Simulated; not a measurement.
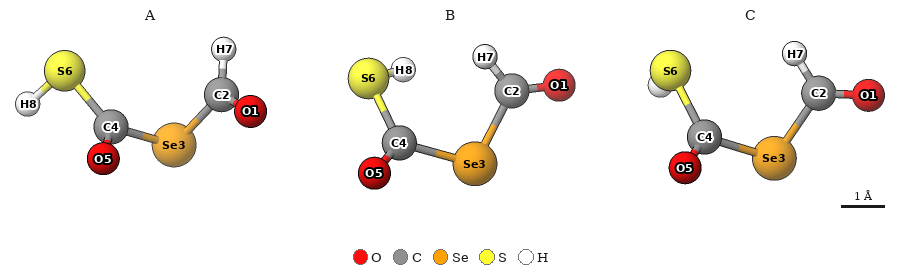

3 geometries from one relaxation of C₂H₂O₂SSe, in shuffled order. Style: ball-and-stick. Shown at a tilt.

The run prepares an end point of a later path (torsion) calculation, from a guessed geometry.

Level of theory: RKS BHLYP/def2-SVP. Set-up: no spin polarisation; force threshold 0.015 eV/Å; at most 40 steps.

**Put them in the order of the run, from the start to the converged end.**

A, C, B. They are steps 0, 9, 23, at +37.2 kcal/mol, +8.90 kcal/mol relative to the last. After 21 accepted moves (23 points after the start) the energy has fallen by 37.2 kcal/mol. The largest force component goes from 8.5 to 0.013 eV/Å. The line search rejected the trial steps at points 2, 22 of the run. The atom that moves furthest after the best rigid fit is H8 (1.98 Å). By element the largest moves are H 1.98 Å, O 1.54 Å, Se 0.92 Å, C 0.58 Å, S 0.22 Å. Near-neighbour distances that change, for instance: C4–O5 1.289 → 1.178 Å, Se3–C4 1.889 → 1.962 Å, S6–H8 1.399 → 1.339 Å, C4–S6 1.752 → 1.787 Å. Among the angles between lasting bonds that change: C2–Se3–C4 91.4° → 100.3°, Se3–C2–H7 119.9° → 113.9°, O1–C2–H7 118.5° → 124.5°. Groups turn about C2–Se3 by about 85°, C4–S6 by about 75°, Se3–C4 by about 50°. Cost: 59 s on 2 threads of Intel(R) Xeon(R) Platinum 8488C (Sapphire Rapids), with other jobs on the host, peak memory 0.32 GiB.
